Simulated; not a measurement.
Run report: Sc3GaN4, dielectric-response calculation

Sc3GaN4 (8 atoms in the cell), computed with DFT, r2SCAN, plane waves, PAW, no spin polarisation.

The structure was built on a prototype by a generator; it need not be a known phase. The geometry comes from this level: r2SCAN. Figures and captions count atoms from 1; the log counts them from 0 in places.

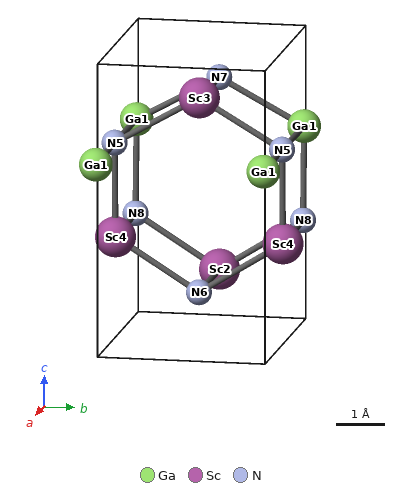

*The structure as given in the input (ball-and-stick view of the cell of the calculation, seen slightly off an axis; atoms are numbered from 1 in the order of the input). An atom can appear more than once, as a periodic image.*

Near neighbours in the periodic cell (some may lie outside the picture): Ga has 5 N at 2.01 to 2.45 Å; Sc has 5 N at 2.06 to 2.31 Å; N has 2 Ga at 2.06 to 2.45 Å and 3 Sc at 2.06 to 2.31 Å; N has 5 Sc at 2.11 to 2.28 Å; N has 1 Ga at 2.01 Å and 4 Sc at 2.13 to 2.30 Å.

### Results in brief

```json
{"quantity": "outcome", "value": "converged"}
{"quantity": "space group (tolerance 0.01 Å)", "value": "Pm (6)"}
{"quantity": "electrons treated", "value": "66"}
{"quantity": "free energy", "value": "−11764.0850 eV"}
{"quantity": "Fermi energy", "value": "10.110 eV"}
{"quantity": "gap on the k-point mesh", "value": "1.52 eV"}
{"quantity": "ε∞ (xx, yy, zz)", "value": "7.37, 6.47, 6.33"}
{"quantity": "Born charges (mean of the diagonal)", "value": "Sc3 (3.45 e); N5 (−3.44 e); Sc4 (3.38 e); N6 (−3.38 e); Sc2 (3.30 e); N8 (−3.22 e), among others"}
{"quantity": "hardware", "value": "4 threads of Arm Neoverse V2, 24 GiB of memory available, shared host"}
{"quantity": "wall time", "value": "3 min (CPU time 12 min)"}
{"quantity": "peak memory", "value": "2.6 GiB"}
```

### Input
```yaml
crystal:
  lattice:
    - [4.5197168948, 0.0, -0.0012802142]
    - [0.0, 3.5930987596, 0.0]
    - [-0.0013744817, 0.0, 6.3212908063]
  atoms:
    - { symbol: Ga, position: [0.0407667709, 0.0, 0.6631031571] }
    - { symbol: Sc, position: [0.0603278501, 0.5, 0.1662428894] }
    - { symbol: Sc, position: [0.5571307132, 0.5, 0.8277261618] }
    - { symbol: Sc, position: [0.5589921689, 0.0, 0.3419645623] }
    - { symbol: "N", position: [0.5826514073, 0.0, 0.6669169365] }
    - { symbol: "N", position: [0.564956325, 0.5, 0.1656456097] }
    - { symbol: "N", position: [0.0684080752, 0.5, 0.8222770324] }
    - { symbol: "N", position: [0.0667666893, 0.0, 0.3461236508] }
kpoints:
  mp_grid: { grid: [6, 6, 4] }
hamiltonian:
  xc: r2scan
scf:
  occupations: { method: fixed }
dielectric: {}
```

Launched with:
```bash
dft run input.yaml --threads 4 --pin off --max-ram 6451MiB --backend cpu --events-out ev --progress --plain --runs-dir out
```

### Log
```
Engine: dft, aarch64-unknown-linux-gnu
Pseudopotentials: kind: paw
Pseudopotential: Ga, paw, valence charge 13, recommended cutoff 500 eV (meta_gga), Ga.paw
Pseudopotential: Sc, paw, valence charge 11, recommended cutoff 500 eV (meta_gga), Sc.paw
Pseudopotential: N, paw, valence charge 5, recommended cutoff 500 eV (meta_gga), N.paw
Functional definition: r2SCAN
  parameter k0 = 0.174
  parameter k1 = 0.065
  parameter a1 = 4.9479
  exchange = r2scan_x(k0 = k0, k1 = k1, a1 = a1)
  correlation = r2scan_c
Crystal: 8 atoms, lattice volume = 102.656 Å³
Basis set: ecut = 500 eV, 2623 PW (Γ), exchange–correlation on 144×108×192 points (64 copies of the dense FFT grid, shifted against one another)
Bands: 41, of which v1, the nominal top of the filled ones, is band 33 counted from 1 (32 counted from 0)
Symmetry: 2 space group operations
k-points: 76 of 144 (irreducible under 1 space group operation, time reversal used)
Non-local potential: Ga, projectors of the file, l = 0: 2, l = 1: 2, l = 2: 3, l = 3: 1
Non-local potential: Sc, projectors of the file, l = 0: 3, l = 1: 2, l = 2: 3, l = 3: 1
Non-local potential: N, projectors of the file, l = 0: 2, l = 1: 2, l = 2: 1
PAW form: soft (Blöchl's): semilocal exchange-correlation on the pseudo side does not see the compensation charge
PAW frozen core: Ga, regenerated for the run's functional (the file was generated under x = pbe(κ = 0.804, μ = 0.2195149727645171), c = pbe(β = 0.06672455060314922))
PAW frozen core: Sc, regenerated for the run's functional (the file was generated under x = pbe(κ = 0.804, μ = 0.2195149727645171), c = pbe(β = 0.06672455060314922))
PAW frozen core: N, regenerated for the run's functional (the file was generated under x = pbe(κ = 0.804, μ = 0.2195149727645171), c = pbe(β = 0.06672455060314922))
PAW one-centre angular grid: Ga, 590 points (default); XC on 160 Gauss nodes
PAW one-centre angular grid: Sc, 590 points (default); XC on 160 Gauss nodes
PAW one-centre angular grid: N, 302 points (default); XC on 160 Gauss nodes
Initial density: superposition of atomic densities (neutral atoms: chi_scale 0, normalization atom), corrected by the library's trained network
Initial wavefunctions: pseudopotential atomic-orbital guess
Functional: x = r2scan, c = r2scan; τ floored in thin density (d = 2e-4 eV/Å³)
SCF iter   1: F=—  HF=-11763.938052 eV  |F-HF|=—  |Δ(HF+E_count)|=         —  Δρ=1.63e-2  dr2=3.13e-1  dr2_τ=4.64e-1  ethr=1.77e-3  ⟨swp⟩=3.9  Hψ=10726  notcnv=0  defer=418
preconditioner: auto → Resta (q_TF=auto, 2.535 Å⁻¹)  ε∞=3.5  [insulator: Δε(μ)=1.745 eV  Ē_g=17.933 eV  n_scr=32 (ndim 8)  ℏωp=28.4 eV  f_vac=0.007  ε∞_Penn≈3.5]
SCF iter   2: F=—  HF=-11764.084970 eV  |F-HF|=—  |Δ(HF+E_count)|=   1.47e-1  Δρ=6.45e-3  dr2=1.78e-2  dr2_τ=8.45e-3  ethr=4.75e-4  ⟨swp⟩=2.2  Hψ=5573  notcnv=0  defer=406
SCF iter   3: F=—  HF=-11764.084772 eV  |F-HF|=—  |Δ(HF+E_count)|=   1.98e-4  Δρ=3.29e-3  dr2=5.22e-3  dr2_τ=4.01e-4  ethr=2.70e-5  ⟨swp⟩=2.9  Hψ=4884  notcnv=0  defer=456
SCF iter   4: F=—  HF=-11764.084985 eV  |F-HF|=—  |Δ(HF+E_count)|=   2.14e-4  Δρ=6.61e-4  dr2=3.90e-4  dr2_τ=8.88e-5  ethr=7.91e-6  ⟨swp⟩=2.0  Hψ=3941  notcnv=0  defer=456
SCF iter   5: F=—  HF=-11764.084970 eV  |F-HF|=—  |Δ(HF+E_count)|=   1.48e-5  Δρ=2.32e-4  dr2=4.98e-5  dr2_τ=1.08e-5  ethr=5.91e-7  ⟨swp⟩=2.0  Hψ=4498  notcnv=0  defer=406
SCF iter   6: F=—  HF=-11764.084974 eV  |F-HF|=—  |Δ(HF+E_count)|=   4.00e-6  Δρ=6.60e-5  dr2=3.96e-6  dr2_τ=2.96e-7  ethr=7.55e-8  ⟨swp⟩=2.0  Hψ=4303  notcnv=0  defer=252
SCF iter   7: F=—  HF=-11764.084978 eV  |F-HF|=—  |Δ(HF+E_count)|=   3.57e-6  Δρ=1.65e-5  dr2=3.02e-7  dr2_τ=3.42e-8  ethr=6.00e-9  ⟨swp⟩=2.0  Hψ=4712  notcnv=0  defer=224
SCF iter   8: F=—  HF=-11764.084978 eV  |F-HF|=—  |Δ(HF+E_count)|=   1.13e-8  Δρ=6.20e-6  dr2=4.06e-8  dr2_τ=4.51e-9  ethr=4.58e-10  ⟨swp⟩=2.0  Hψ=3986  notcnv=0  defer=224
SCF iter   9: F=—  HF=-11764.084978 eV  |F-HF|=—  |Δ(HF+E_count)|=   8.98e-9  Δρ=3.04e-6  dr2=1.08e-8  dr2_τ=1.45e-9  ethr=6.16e-11  ⟨swp⟩=2.0  Hψ=4417  notcnv=0  defer=224
SCF iter  10: F=—  HF=-11764.084978 eV  |F-HF|=—  |Δ(HF+E_count)|=  8.37e-10  Δρ=9.81e-7  dr2=1.33e-9  dr2_τ=1.73e-10  ethr=1.64e-11  ⟨swp⟩=2.0  Hψ=4064  notcnv=0  defer=224
SCF iter  11: F=-11764.084978 eV  HF=-11764.084978 eV  |F-HF|=1.46e-11  |Δ(HF+E_count)|=  8.00e-11  Δρ=1.80e-7  dr2=4.03e-11  dr2_τ=1.44e-12  ethr=1.00e-12  ⟨swp⟩=10.5  Hψ=11796  notcnv=0
SCF 1 converged in 11 iterations: F = -11764.084978 eV  dr2 = 4.03e-11
  greatest PAW one-centre occupation: 0.999 electrons in one spin orbital (limit 2), on the Sc atom at site 3 (counted from 0), in its partial waves of l = 1
NSCF: frozen V_eff on 2 k-points
DFPT response loops at Γ: preconditioner auto → Resta (q_TF=auto, 2.535 Å⁻¹)  ε∞=6.3 (no band partly filled); β = 1.00, the filter's whole step (`scf.mixing.beta` (0.50) is not read by the response loops at its default; to damp them type it under 1.00, their step now; it binds the ground state too); Broyden in place of MSR1
── the response to a field inside a basis, on 6×6×4 k-points: an SCF that follows is theirs, and a resumed run solves both again ──
Bands: 34, of which v1, the nominal top of the filled ones, is band 33 counted from 1 (32 counted from 0)
k-points: 36 of 144 (time reversal used)
Initial density: handed on by an earlier stage of this run
Initial wavefunctions: pseudopotential atomic-orbital guess (no wavefunctions were taken with the density)
Eigensolver: Dense (36 Hₖ)
SCF iter   1: F=—  HF=-11763.895986 eV  |F-HF|=—  |Δ(HF+E_count)|=         —  Δρ=5.88e-4  dr2=7.01e-5  dr2_τ=8.98e-5  ethr=1.00e-1
preconditioner: auto → Resta (q_TF=auto, 2.535 Å⁻¹)  ε∞=4.1  [insulator: Δε(μ)=2.092 eV  Ē_g=16.199 eV  n_scr=32 (ndim 8)  ℏωp=28.4 eV  f_vac=0.011  ε∞_Penn≈4.1]
SCF iter   2: F=—  HF=-11763.896115 eV  |F-HF|=—  |Δ(HF+E_count)|=   1.29e-4  Δρ=3.32e-4  dr2=2.61e-5  dr2_τ=9.64e-6  ethr=1.06e-7
SCF iter   3: F=—  HF=-11763.896155 eV  |F-HF|=—  |Δ(HF+E_count)|=   4.04e-5  Δρ=1.20e-4  dr2=4.01e-6  dr2_τ=1.28e-6  ethr=3.96e-8
SCF iter   4: F=—  HF=-11763.896160 eV  |F-HF|=—  |Δ(HF+E_count)|=   4.71e-6  Δρ=1.69e-5  dr2=1.92e-7  dr2_τ=3.76e-8  ethr=6.07e-9
SCF iter   5: F=-11763.896160 eV  HF=-11763.896160 eV  |F-HF|=8.10e-9  |Δ(HF+E_count)|=   1.89e-7  Δρ=6.96e-6  dr2=5.49e-8  dr2_τ=6.73e-9  ethr=2.91e-10
SCF 1 converged in 5 iterations: F = -11763.896160 eV  dr2 = 5.49e-8
DFPT response loops at Γ: preconditioner auto → Resta (q_TF=auto, 2.535 Å⁻¹)  ε∞=5.4 (no band partly filled); β = 1.00, the filter's whole step (`scf.mixing.beta` (0.50) is not read by the response loops at its default; to damp them type it under 1.00, their step now; it binds the ground state too); Broyden in place of MSR1
SCF converged after 11 iterations
Free energy (F): -11764.084978 eV
Harris-Foulkes:  -11764.084978 eV  (|F-HF|=1.46e-11)
Internal energy: -11764.084978 eV  (E = F + TS)
E sigma→0 (E₀):  -11764.084978 eV
Fermi energy:    10.110280 eV
--- Per-component energies (eV) ---
  E_band       = -454.623361
  E_kinetic    = 1432.825552
  E_local      = -4976.179474  (includes V_loc(G=0)·N_el)
  E_nonlocal   = 849.651176
  E_hartree    = 1947.735771
  E_xc         = -608.419782
  E_vxc        = -832.388956  (∫ρ·V_xc dr)
  E_paw        = -5415.231097  (= ΣΔE_a)
  E_vpaw       = -874.914011  (= ΣTr[D̂ρ^β])
  E_aug_tail   = 0.000050  (compensation charges beyond the density's cutoff)
  E_vtau       = 50.910912  (kinetic-family band-sum trace: ∫τ·v_τ [+ j·A + Jᵃ·Aᵃ] dr)
  E_ewald      = -4992.980370
  E_core_change = -1.486804  (= ΣΔE_core)
  E_smearing   = -0.000000  (= −TS)
  E_closure    = 0.000000  (closes the sum)
  Σ components = -11764.084978   (vs F -11764.084978, Δ=0.00e0)
--- Band table (eV; the first three rows and the last of 76) ---
  k-point 0: bands = ["-40.1133", "-39.7972", "-39.7856", "-17.9032", "-17.8625", "-17.8484", "-17.6932", "-17.5165", "-17.4848", "-17.4433", "-17.4409", "-17.4229", "-5.3270", "-5.0797", "-5.0380", "-4.4996", "-4.4580", "-4.4196", "-3.5590", "-3.2350", "-2.4584", "5.1092", "5.7649", "7.0258", "7.3194", "7.4565", "7.7171", "7.7348", "7.9943", "8.0220", "8.5059", "9.1681", "10.1103", "11.9660", "12.5645", "13.2468", "13.4702", "14.1402", "14.3945", "14.8228", "15.4650"]
  k-point 1: bands = ["-40.1132", "-39.7971", "-39.7857", "-17.9018", "-17.8618", "-17.8480", "-17.6610", "-17.5223", "-17.4826", "-17.4784", "-17.4436", "-17.4186", "-5.2945", "-5.0962", "-4.9650", "-4.4992", "-4.4579", "-4.4196", "-3.6639", "-3.2574", "-2.4335", "5.2026", "5.7574", "6.9530", "7.1903", "7.2985", "7.6524", "7.7526", "8.0363", "8.1891", "8.7552", "8.9795", "9.8830", "12.3278", "12.5838", "13.3597", "13.9649", "14.0756", "14.4360", "14.8917", "15.2644"]
  k-point 2: bands = ["-40.1131", "-39.7971", "-39.7859", "-17.9005", "-17.8613", "-17.8476", "-17.6027", "-17.5401", "-17.5270", "-17.4800", "-17.4466", "-17.4146", "-5.2654", "-5.1041", "-4.8819", "-4.4988", "-4.4577", "-4.4196", "-3.7941", "-3.2634", "-2.4150", "5.3065", "5.7525", "6.8808", "6.9996", "7.2136", "7.5921", "7.9094", "8.0374", "8.2710", "8.7878", "9.1379", "9.5068", "12.6050", "12.9100", "13.4808", "14.0129", "14.1023", "14.5127", "14.7837", "15.1743"]
  k-point 75: bands = ["-40.0970", "-39.7908", "-39.7806", "-18.0841", "-18.0216", "-17.8673", "-17.7198", "-17.5124", "-17.4998", "-17.4886", "-17.4576", "-17.4497", "-5.0203", "-4.8978", "-4.5886", "-4.4608", "-4.4590", "-3.3770", "-3.0033", "-2.9448", "-2.9420", "2.8000", "5.6577", "6.1330", "6.5555", "6.9640", "7.3193", "7.5967", "7.7738", "8.2892", "8.4245", "8.8008", "9.4441", "12.8183", "13.6943", "13.7181", "14.3905", "14.6173", "14.8707", "14.9527", "15.1532"]
--- Dielectric response (ions clamped): 3 representative field directions + reference, inside a basis on a mesh of 144 k-points (Σ response iterations 18) ---
  ε∞ (high-frequency dielectric tensor):
        7.373001    -0.000000     0.000509
       -0.000000     6.471800    -0.000000
        0.000509    -0.000000     6.327035
  Born effective charges Z* (e; rows j = field, columns β = displacement):
    site 0:
         3.61401   -0.00000   -0.01150
        -0.00000    2.86645   -0.00000
        -0.00509   -0.00000    2.80691
    site 1:
         3.87476   -0.00000    0.00329
        -0.00000    3.03793   -0.00000
        -0.01138   -0.00000    2.99917
    site 2:
         3.75359   -0.00000   -0.09982
        -0.00000    3.37197   -0.00000
        -0.05699   -0.00000    3.23622
    site 3:
         3.70850   -0.00000    0.10633
        -0.00000    3.12140   -0.00000
         0.06316   -0.00000    3.31931
    site 4:
        -3.59683    0.00000   -0.01943
         0.00000   -3.37295    0.00000
        -0.00689    0.00000   -3.34234
    site 5:
        -3.86837    0.00000    0.00903
         0.00000   -3.13305    0.00000
        -0.00542    0.00000   -3.14439
    site 6:
        -3.76636    0.00000   -0.02530
         0.00000   -2.76107    0.00000
        -0.01038    0.00000   -3.05215
    site 7:
        -3.71930    0.00000    0.03739
         0.00000   -3.13069    0.00000
         0.03299    0.00000   -2.82274
  Z* charge neutrality: 2.636e-2 e pre-enforcement
  solved inside a basis spanned on kpoints, on 6×6×4 k-points, its susceptibility summed on 10×12×6: ε∞ is read to err by 3.3e-2, Z* by 3.6e-2 e (field_mesh: kpoints solves on kpoints); Z* is corrected for what the basis lacks
```
